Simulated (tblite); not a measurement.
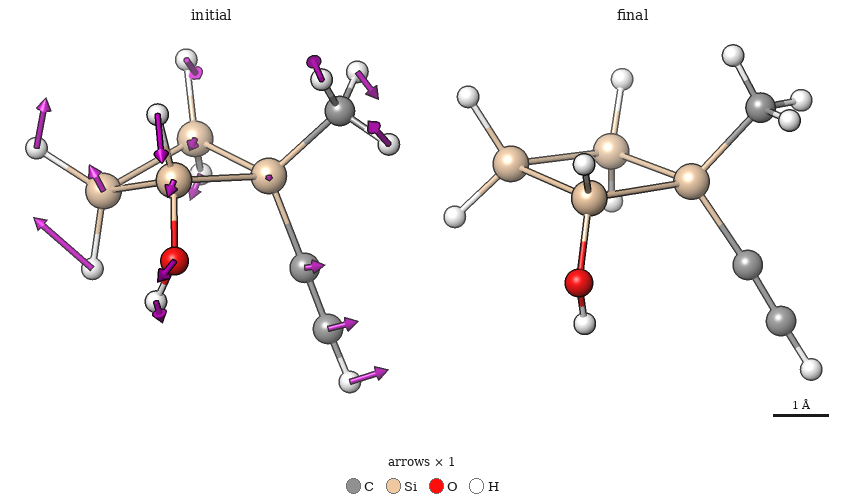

The structure of C₃H₁₀OSi₄ before (left) and after (right) a relaxation, at one scale. The purple arrows give the displacements, at their true length.

A ball-and-stick model, seen face on.

Method: GFN2-xTB geometry optimisation, gas phase (tblite 0.8.0). 

Describe what moved and what it gained.

After 156 geometry steps the energy has fallen by 31.9 kcal/mol. An H atom moves most after the best rigid fit: 1.45 Å. Largest moves by element: H 1.45 Å, C 0.59 Å, Si 0.59 Å, O 0.58 Å. Some distances before and after: Si–Si 2.187 → 2.381 Å, Si–Si 2.211 → 2.379 Å, Si–Si 2.226 → 2.360 Å, Si–Si 2.244 → 2.357 Å. Bond angles that change, for instance: O–Si–H 116.2° → 96.7°, Si–O–H 109.6° → 123.0°, H–Si–H 114.6° → 102.8°. Among other motions, torsion angles change about C–Si by about 45°, O–Si by about 40°, Si–Si by about 30°. The run took 2.1 s on 1 thread of Intel(R) Xeon(R) Platinum 8488C, with other jobs on the host.
